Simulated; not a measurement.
# ZnHg: from a guess to a relaxed structure

Aim: relax a trial structure of ZnHg and see where it ends.

Program: an electronic-structure code. Level of theory: DFT PBE, scalar-relativistic, plane waves, PAW. These are calculated values, not measurements.

## Step 1: The system as given

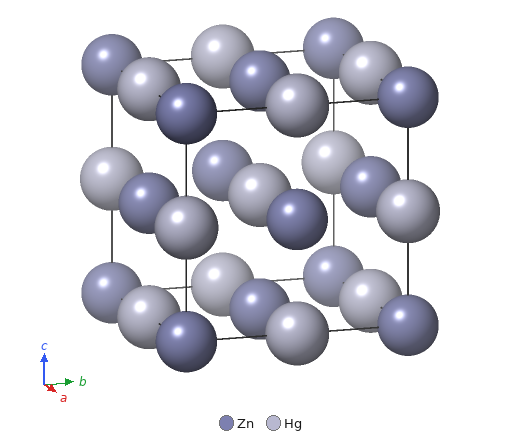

The starting structure, seen slightly off an axis (zinc blue, mercury light grey). Atoms on the faces are drawn again on the opposite ones. The cell drawn here is the conventional one.

Structure file:

```xyz
2
Lattice="0.0000 2.7237 2.7237 2.7237 0.0000 2.7237 2.7237 2.7237 0.0000" Properties=species:S:1:pos:R:3 pbc="T T T"
Zn    0.0000    0.0000    0.0000
Hg    2.7237    2.7237    2.7237
```

The cell is invented: species swapped into a database cell of YbSb (Fm-3m, No. 225), with Zn on the Yb sites and Hg on the Sb sites. Lengths come from tabulated atomic sizes and are only a guess.

## Step 2: Probe: one point on a coarse mesh

input.yaml reads:

```yaml
crystal:
  lattice:
    - [0.0, 2.72367247, 2.72367247]
    - [2.72367247, 0.0, 2.72367247]
    - [2.72367247, 2.72367247, 0.0]
  atoms:
    - { symbol: Zn, position: [0.0, 0.0, 0.0] }
    - { symbol: Hg, position: [0.5, 0.5, 0.5] }
basis:
  ecutwfc: 420
kpoints:
  mp_grid: { grid: [6, 6, 6] }
hamiltonian:
  xc: pbe
scf:
  occupations: { method: gaussian, width: 0.1 }
  lower_state_search: "off"
output:
  forces: true
  stress: true
  eigenvalues: true
```

The run is started by

```bash
> dft run input.yaml --threads 1 --pin off --max-ram 2048MiB --backend cpu --events-out ev --progress --plain --runs-dir out
```

Output, shortened:

```text
Warning: RAYON_NUM_THREADS=1 ignored (pool sized by the plan → 1); use --threads N
[...]
Pseudopotentials: kind: paw
Pseudopotential: Zn, paw, valence charge 12, recommended cutoff 420 eV (normal), Zn.paw
Pseudopotential: Hg, paw, valence charge 20, recommended cutoff 420 eV (normal), Hg.paw
Functional definition: PBE
[...]
Crystal: 2 atoms, lattice volume = 40.411 Å³
Basis set: ecut = 420 eV, 749 PW (Γ), exchange–correlation on 54×54×54 points (8 copies of the dense FFT grid, shifted against one another)
Bands: 20, of which v1, the nominal top of the filled ones, is band 16 counted from 1 (15 counted from 0)
Symmetry: 48 space group operations
Space group: Fm-3m (ITA 225), of the structure as read, at distance tolerance 3.4e-5 Å
k-points: 16 of 216
[...]
SCF iter   1: F=—  HF=-17132.146224 eV  |F-HF|=—  |Δ(HF+E_count)|=         —  Δρ=2.53e-3  dr2=2.31e-3  ethr=1.77e-3  ⟨swp⟩=4.9  Hψ=1346  notcnv=0
[...]
SCF iter   7: F=-17132.146258 eV  HF=-17132.146258 eV  |F-HF|=9.60e-9  |Δ(HF+E_count)|=   1.36e-7  Δρ=7.22e-6  dr2=2.52e-8  ethr=3.13e-10  ⟨swp⟩=4.9  Hψ=1144  notcnv=0
[...]
SCF converged after 7 iterations
Free energy (F): -17132.146258 eV
[...]
E sigma→0 (E₀):  -17132.140544 eV
Entropy (-TS):   -0.011428 eV (-5.714 meV/atom)
Fermi energy:    12.769430 eV
[...]
--- Forces (eV/Å), atoms counted from 1 ---
  atom   1  Zn    -0.00000000     0.00000000    -0.00000000
  atom   2  Hg     0.00000000    -0.00000000     0.00000000
[...]
--- Stress (GPa, compression-positive) ---
        6.190856      -0.000000      -0.000000
       -0.000000       6.190856       0.000000
       -0.000000       0.000000       6.190856
  P = ⅓ Tr σ = 6.1909 GPa (61.909 kbar)
--- Band table (eV; the first three rows and the last of 16) ---
  k-point 0: bands = ["-102.6248", "-51.0535", "-51.0535", "-51.0535", "3.2696", "4.3712", "4.3712", "4.7807", "4.7807", "4.7807", "6.2201", "6.2201", "6.2201", "6.7348", "6.7348", "17.9045", "17.9045", "17.9045", "20.9102", "22.0859"]
[...]
```

Run time: 1.1 s. Hardware: 1 thread of Arm Neoverse V1, shared host; peak memory 0.28 GiB.

Read-out: pressure 6.2 GPa, largest force 0.00 eV/Å, gap on this mesh none (metal). A cheap, loose relaxation comes first.

## Step 3: Rough relaxation on the coarse mesh

Edit input.yaml of step 2 so:

```diff
@@ -21 +21,6 @@
   eigenvalues: true
+relax:
+  adjacent_minimum: "off"
+  f_tol: 0.04
+  max_steps: 70
+  cell: { stress_tol: 0.4 }
```

The run is started by

```bash
> dft run input.yaml --threads 1 --pin off --max-ram 2048MiB --backend cpu --events-out ev --progress --plain --runs-dir out
```

Output:

```text
Warning: RAYON_NUM_THREADS=1 ignored (pool sized by the plan → 1); use --threads N
Engine: dft, aarch64-unknown-linux-gnu
[... 4 set-up lines as earlier in the session ...]
  parameter kappa = 0.804
  parameter beta = 0.06672455060314922
  exchange = pbe_x(kappa = kappa, mu = beta*pi^2/3)
  correlation = pbe_c(beta = beta)
Crystal: 2 atoms, lattice volume = 40.411 Å³
Basis set: ecut = 420 eV, 749 PW (Γ), exchange–correlation on 54×54×54 points (8 copies of the dense FFT grid, shifted against one another)
Bands: 20, of which v1, the nominal top of the filled ones, is band 16 counted from 1 (15 counted from 0)
[... 2 set-up lines as earlier in the session ...]
k-points: 16 of 216
Non-local potential: Zn, projectors of the file, l = 0: 2, l = 1: 2, l = 2: 3, l = 3: 1
Non-local potential: Hg, projectors of the file, l = 0: 3, l = 1: 2, l = 2: 2, l = 3: 1
PAW form: soft (Blöchl's): semilocal exchange-correlation on the pseudo side does not see the compensation charge
PAW one-centre angular grid: Zn, 590 points (default); XC on 64 Gauss nodes
PAW one-centre angular grid: Hg, 590 points (default); XC on 64 Gauss nodes
Initial density: superposition of atomic densities (neutral atoms: chi_scale 0, normalization atom), corrected by the library's trained network
Initial wavefunctions: pseudopotential atomic-orbital guess
Functional: x = pbe(κ = 0.804, μ = 0.2195149727645171), c = pbe(β = 0.06672455060314922)
SCF iter   1: F=—  HF=-17132.146224 eV  |F-HF|=—  |Δ(HF+E_count)|=         —  Δρ=2.53e-3  dr2=2.31e-3  ethr=1.77e-3  ⟨swp⟩=4.9  Hψ=1346  notcnv=0
preconditioner: auto → Kerker (q_TF=auto, 2.624 Å⁻¹)  [metal: Δε(μ)=0.102 eV  Ē_g=11.978 eV  σ=0.100 eV  W_gap=0.48  n_scr=14 (ndim 8)  ℏωp=28.6 eV  f_vac=0.000  D(μ)=2.27/eV (n_scr^D=14)]
SCF iter   2: F=—  HF=-17132.146455 eV  |F-HF|=—  |Δ(HF+E_count)|=   2.30e-4  Δρ=9.76e-4  dr2=3.37e-4  ethr=7.22e-6  ⟨swp⟩=2.1  Hψ=624  notcnv=0
SCF iter   3: F=—  HF=-17132.146330 eV  |F-HF|=—  |Δ(HF+E_count)|=   1.25e-4  Δρ=6.85e-4  dr2=2.71e-4  ethr=1.05e-6  ⟨swp⟩=2.0  Hψ=482  notcnv=0
SCF iter   4: F=—  HF=-17132.146250 eV  |F-HF|=—  |Δ(HF+E_count)|=   7.98e-5  Δρ=2.49e-4  dr2=2.34e-5  ethr=8.46e-7  ⟨swp⟩=2.2  Hψ=470  notcnv=0
SCF iter   5: F=—  HF=-17132.146258 eV  |F-HF|=—  |Δ(HF+E_count)|=   7.21e-6  Δρ=1.04e-4  dr2=2.73e-6  ethr=7.32e-8  ⟨swp⟩=2.0  Hψ=487  notcnv=0
SCF iter   6: F=—  HF=-17132.146258 eV  |F-HF|=—  |Δ(HF+E_count)|=   3.64e-7  Δρ=2.10e-5  dr2=1.07e-7  ethr=8.54e-9  ⟨swp⟩=2.4  Hψ=513  notcnv=0
SCF iter   7: F=-17132.146258 eV  HF=-17132.146258 eV  |F-HF|=9.60e-9  |Δ(HF+E_count)|=   1.36e-7  Δρ=7.22e-6  dr2=2.52e-8  ethr=3.13e-10  ⟨swp⟩=4.9  Hψ=1144  notcnv=0
SCF 1 converged in 7 iterations: F = -17132.146258 eV  dr2 = 2.52e-8
relax step   1: F+E_penalty+E_count = -17132.14625805 eV  Δ(F+E_penalty+E_count) = +0.000e0 eV  max|allowed force component| = 3.604e-29 eV/Å  Δτ_max = 0.0000 Å  P = +6.191 GPa  Ω = 40.411 Å³  (7 SCF iters, dr2 threshold 1.00e-7 eV, accepted)
Crystal: 2 atoms, lattice volume = 45.280 Å³
Basis set: ecut = 420 eV, 893 PW (Γ), exchange–correlation on 54×54×54 points (8 copies of the dense FFT grid, shifted against one another)
Initial density: handed on by an earlier stage of this run
Initial wavefunctions: those handed on with the density
iter 1 solved again at ethr=8.62e-5 eV; its pass at ethr=3.10e-3 eV (dr2=2.76e-2 eV) is discarded
SCF iter   1: F=—  HF=-17132.243284 eV  |F-HF|=—  |Δ(HF+E_count)|=         —  Δρ=6.24e-3  dr2=2.85e-2  ethr=8.62e-5  ⟨swp⟩=1.2  Hψ=2097  notcnv=0
preconditioner: auto → none  [insulator: Δε(μ)=0.287 eV  Ē_g=11.452 eV  σ=0.100 eV  W_gap=0.66  n_scr=14 (ndim 8)  ℏωp=27.0 eV  f_vac=0.002  D(μ)=2.22/eV (n_scr^D=14)  ε∞_Penn≈6.6]
SCF iter   2: F=—  HF=-17132.234921 eV  |F-HF|=—  |Δ(HF+E_count)|=   8.36e-3  Δρ=3.31e-3  dr2=3.31e-3  ethr=8.62e-5  ⟨swp⟩=2.0  Hψ=569  notcnv=0
SCF iter   3: F=—  HF=-17132.233907 eV  |F-HF|=—  |Δ(HF+E_count)|=   1.01e-3  Δρ=9.05e-4  dr2=2.48e-4  ethr=1.03e-5  ⟨swp⟩=2.0  Hψ=593  notcnv=0
SCF iter   4: F=—  HF=-17132.233894 eV  |F-HF|=—  |Δ(HF+E_count)|=   1.31e-5  Δρ=5.33e-4  dr2=8.42e-5  ethr=7.74e-7  ⟨swp⟩=2.0  Hψ=539  notcnv=0
SCF iter   5: F=—  HF=-17132.233863 eV  |F-HF|=—  |Δ(HF+E_count)|=   3.13e-5  Δρ=7.90e-5  dr2=1.33e-6  ethr=2.63e-7  ⟨swp⟩=2.0  Hψ=505  notcnv=0
SCF iter   6: F=—  HF=-17132.233864 eV  |F-HF|=—  |Δ(HF+E_count)|=   1.02e-6  Δρ=2.37e-5  dr2=1.41e-7  ethr=6.25e-10  ⟨swp⟩=7.2  Hψ=1692  notcnv=0
SCF iter   7: F=-17132.233864 eV  HF=-17132.233864 eV  |F-HF|=2.00e-8  |Δ(HF+E_count)|=   1.01e-7  Δρ=7.51e-6  dr2=1.23e-8  ethr=4.41e-10  ⟨swp⟩=4.4  Hψ=1163  notcnv=0
SCF 2 converged in 7 iterations: F = -17132.233864 eV  dr2 = 1.23e-8
relax step   2: F+E_penalty+E_count = -17132.23386390 eV  Δ(F+E_penalty+E_count) = -8.761e-2 eV  max|allowed force component| = 2.777e-29 eV/Å  Δτ_max = 0.0000 Å  P = +0.267 GPa  Ω = 45.280 Å³  energy of the carried Pulay correction = -1.986e-3 eV  (7 SCF iters, dr2 threshold 2.00e-7 eV, accepted)
Initial wavefunctions: pseudopotential atomic-orbital guess (no wavefunctions were taken with the density)
iter 1 solved again at ethr=4.05e-8 eV; its pass at ethr=3.10e-3 eV (dr2=1.30e-5 eV) is discarded
SCF iter   1: F=—  HF=-17132.232417 eV  |F-HF|=—  |Δ(HF+E_count)|=         —  Δρ=8.90e-4  dr2=1.07e-5  ethr=4.05e-8  ⟨swp⟩=3.1  Hψ=2309  notcnv=0
preconditioner: auto → none  [insulator: Δε(μ)=0.275 eV  Ē_g=11.387 eV  σ=0.100 eV  W_gap=0.65  n_scr=14 (ndim 8)  ℏωp=27.0 eV  f_vac=0.003  D(μ)=2.22/eV (n_scr^D=14)  ε∞_Penn≈6.6]
SCF iter   2: F=—  HF=-17132.234829 eV  |F-HF|=—  |Δ(HF+E_count)|=   2.41e-3  Δρ=4.62e-4  dr2=6.05e-6  ethr=3.36e-8  ⟨swp⟩=2.0  Hψ=509  notcnv=0
SCF iter   3: F=—  HF=-17132.235581 eV  |F-HF|=—  |Δ(HF+E_count)|=   7.52e-4  Δρ=1.45e-4  dr2=2.53e-6  ethr=1.89e-8  ⟨swp⟩=2.0  Hψ=508  notcnv=0
SCF iter   4: F=—  HF=-17132.235615 eV  |F-HF|=—  |Δ(HF+E_count)|=   3.40e-5  Δρ=3.20e-5  dr2=4.25e-8  ethr=7.89e-9  ⟨swp⟩=2.0  Hψ=503  notcnv=0
SCF iter   5: F=—  HF=-17132.235618 eV  |F-HF|=—  |Δ(HF+E_count)|=   3.52e-6  Δρ=3.29e-6  dr2=1.48e-9  ethr=1.33e-10  ⟨swp⟩=2.1  Hψ=475  notcnv=0
SCF iter   6: F=-17132.235618 eV  HF=-17132.235618 eV  |F-HF|=8.37e-11  |Δ(HF+E_count)|=   2.92e-8  Δρ=4.37e-7  dr2=1.14e-10  ethr=4.00e-12  ⟨swp⟩=4.0  Hψ=1077  notcnv=0
SCF 3 converged in 6 iterations: F = -17132.235618 eV  dr2 = 1.14e-10
relax step   3: F+E_penalty+E_count = -17132.23561834 eV  Δ(F+E_penalty+E_count) = -1.754e-3 eV  max|allowed force component| = 1.821e-29 eV/Å  Δτ_max = 0.0000 Å  P = +0.259 GPa  Ω = 45.280 Å³  stress off target by 2.59e-1 GPa  SCF on the basis re-selected at this cell (its energy is not comparable with the rows above)  (6 SCF iters)
basis re-selected at this cell: Δ(F+E_penalty+E_count) = -1.754e-3 eV, ΔP = -0.008 GPa vs the last step (what re-selecting the basis moved, of the pressure what is left beyond the Pulay correction that the steps carried, after the strain that the cell walked since its last selection, with what the two solves' SCF thresholds leave and, on support functions, any second-order correction that the steps lacked; it is no measure of the basis error at this ecutwfc). This SCF's stress stands 2.59e-1 GPa from its target on what of the cell is left free (relax.cell.stress_tol is 4.00e-1 GPa) and its largest allowed force component is 1.82e-29 eV/Å (relax.f_tol is 4.00e-2 eV/Å): within both
SCF converged after 6 iterations
Free energy (F): -17132.235618 eV
Harris-Foulkes:  -17132.235618 eV  (|F-HF|=8.37e-11)
Internal energy: -17132.224549 eV  (E = F + TS)
E sigma→0 (E₀):  -17132.230084 eV
Entropy (-TS):   -0.011070 eV (-5.535 meV/atom)
Fermi energy:    10.858868 eV
--- Per-component energies (eV) ---
  E_band       = -417.598613
  E_kinetic    = 734.182137
  E_local      = -4479.547763  (includes V_loc(G=0)·N_el)
  E_nonlocal   = 683.574793
  E_hartree    = 1897.100515
  E_xc         = -357.514353
  E_vxc        = -313.959438  (∫ρ·V_xc dr)
  E_paw        = -11770.500862  (= ΣΔE_a)
  E_vpaw       = -836.050533  (= ΣTr[D̂ρ^β])
  E_aug_tail   = 0.000572  (compensation charges beyond the density's cutoff)
  E_ewald      = -3839.519589
  E_smearing   = -0.011070  (= −TS)
  E_closure    = -0.000000  (closes the sum)
  Σ components = -17132.235618   (vs F -17132.235618, Δ=0.00e0)
--- Forces (eV/Å), atoms counted from 1 ---
  atom   1  Zn    -0.00000000     0.00000000     0.00000000
  atom   2  Hg     0.00000000    -0.00000000     0.00000000
  max |Σ_I F_I| component: 3.51e-29 eV/Å
--- Stress (GPa, compression-positive) ---
        0.259007       0.000000       0.000000
        0.000000       0.259007       0.000000
        0.000000       0.000000       0.259007
  P = ⅓ Tr σ = 0.2590 GPa (2.590 kbar)
--- Band table (eV; the first three rows and the last of 16) ---
  k-point 0: bands = ["-104.2203", "-52.6487", "-52.6487", "-52.6487", "2.2363", "2.9705", "2.9705", "3.3259", "3.3259", "3.3259", "4.4603", "4.4603", "4.4603", "4.8825", "4.8825", "15.7340", "15.7340", "15.7340", "17.5318", "20.1918"]
  k-point 1: bands = ["-104.2203", "-52.6490", "-52.6488", "-52.6488", "2.6542", "3.0647", "3.0647", "3.3682", "3.4200", "3.4200", "4.3970", "4.4068", "4.4068", "4.7156", "4.7156", "12.8534", "15.8859", "15.8859", "18.5896", "20.0528"]
  k-point 2: bands = ["-104.2203", "-52.6497", "-52.6489", "-52.6489", "3.3312", "3.3312", "3.3939", "3.6613", "3.6613", "3.7282", "4.2167", "4.2167", "4.3425", "4.3425", "4.5254", "9.3510", "16.3427", "16.3427", "17.8744", "18.6120"]
  k-point 15: bands = ["-104.2203", "-52.6498", "-52.6494", "-52.6493", "3.0714", "3.2722", "3.3045", "3.6580", "3.7486", "3.9767", "4.2129", "4.2142", "4.3803", "4.4647", "7.9579", "9.4384", "9.8795", "11.1059", "16.5614", "19.5755"]
--- Relaxed structure (2 steps of the walk, 2 accepted, 1 SCFs on fresh bases) ---
  F+E_penalty+E_count = -17132.23561834 eV   max|allowed force component| = 1.821e-29 eV/Å   (the final SCF, on the basis selected at the relaxed cell)
  cell:  # Å, volume = 45.2796 Å³
    - [6.369215041119489e-35, 2.8289437365029313, 2.8289437365029313]
    - [2.8289437365029313, -4.8406034312508105e-34, 2.8289437365029313]
    - [2.8289437365029313, 2.8289437365029313, 1.9107645123358466e-34]
  atoms:
    - { symbol: Zn, position: [-3.2409105753361126e-35, 1.620455287668056e-35, 3.977481160639775e-35] }
    - { symbol: Hg, position: [0.5, 0.5, 0.5] }
```

It took 3.6 s on 1 thread of Arm Neoverse V1, shared host; peak memory 0.31 GiB.

Step by step:

```
step  E - E(step 1) (eV/cell)  largest force component (eV/Å)  pressure (GPa)  volume (Å³)
   1                   0.0000                          0.0000            6.19        40.41
   2                  -0.0876                          0.0000            0.27        45.28
   3                  -0.0894                          0.0000            0.26        45.28
```

Step 1 is the start. Step 3 repeats the geometry before it on a plane-wave basis chosen anew for that cell, so its energy need not be comparable with the rows above.

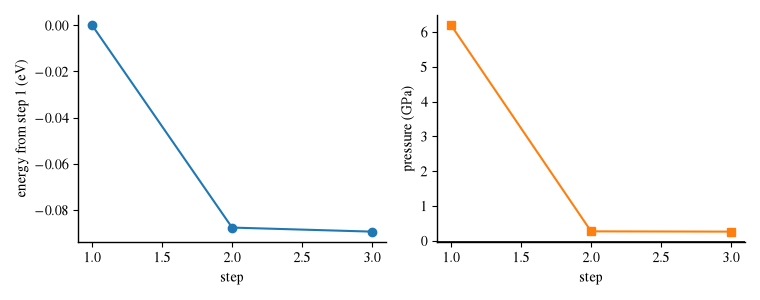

Energy and pressure along the relaxation.

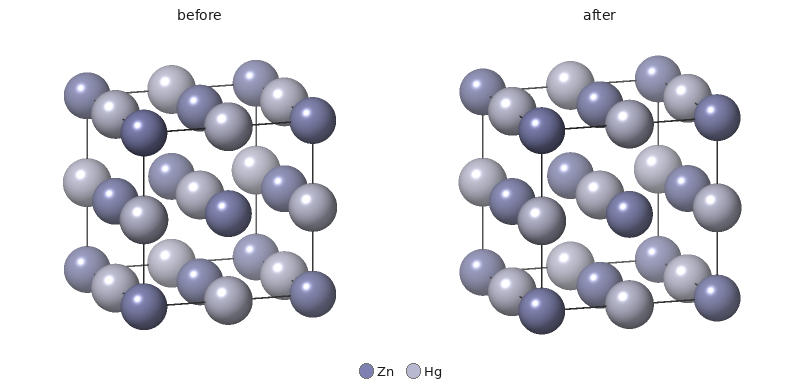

Before and after, at one scale.

Lengths and angles in the start's conventional setting:

|  | before | after | change |
| --- | --- | --- | --- |
| a (Å) | 5.447 | 5.658 | +3.9 % |
| b (Å) | 5.447 | 5.658 | +3.9 % |
| c (Å) | 5.447 | 5.658 | +3.9 % |
| volume (Å³/atom) | 20.21 | 22.64 | +12.0 % |
| shortest distance (Å) | 2.724 | 2.829 | +3.9 % |
| space group (0.01 Å) | Fm-3m | Fm-3m | same |

The run keeps the 48 symmetry operations of the start, so it could not have lowered the symmetry.

[end of part 1 of 2]
